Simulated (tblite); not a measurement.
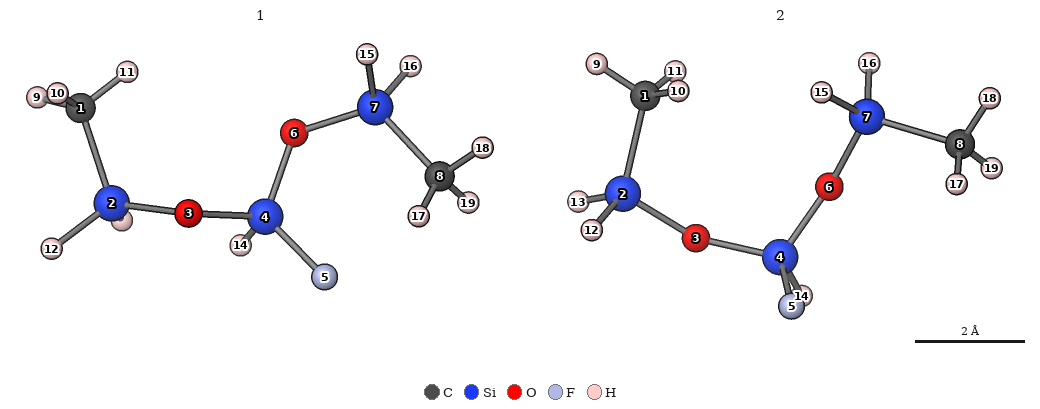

Two geometries of C2H11FO2Si3, drawn at one scale. One is the start of a relaxation, the other its converged end. Style: ball-and-stick. Shown face on.

Level of theory: tblite 0.8.0, GFN2-xTB geometry optimisation, gas phase. 

Q: Which geometry has the lower energy?

A: Structure 2 is the relaxed one. H10 moves most after the best rigid fit: 1.87 Å. By element the largest moves are H 1.87 Å, O 1.60 Å, F 1.15 Å, Si 0.88 Å, C 0.86 Å. Among the contacts that change: Si2–Si4 2.852 → 3.155 Å, O3–Si4 1.730 → 1.600 Å, Si2–O3 1.725 → 1.632 Å, Si4–F5 1.672 → 1.603 Å. Bond angles that change, for instance: Si2–O3–Si4 111.3° → 154.9°, Si4–O6–Si7 120.9° → 159.7°, O3–Si2–H13 114.0° → 102.6°. Among other motions, groups turn about Si2–O3 by about 135°, O3–Si4 by about 130°, O6–Si7 by about 85°. Over 229 geometry steps the energy falls by 144.2 kJ/mol.

Cost: the GFN2-xTB geometry optimisation behind this (19 atoms in its input) took 3.7 s of wall time on one thread of Arm Neoverse N1, with a peak memory of 0.18 GiB. The host was shared with other jobs, which can slow a run.
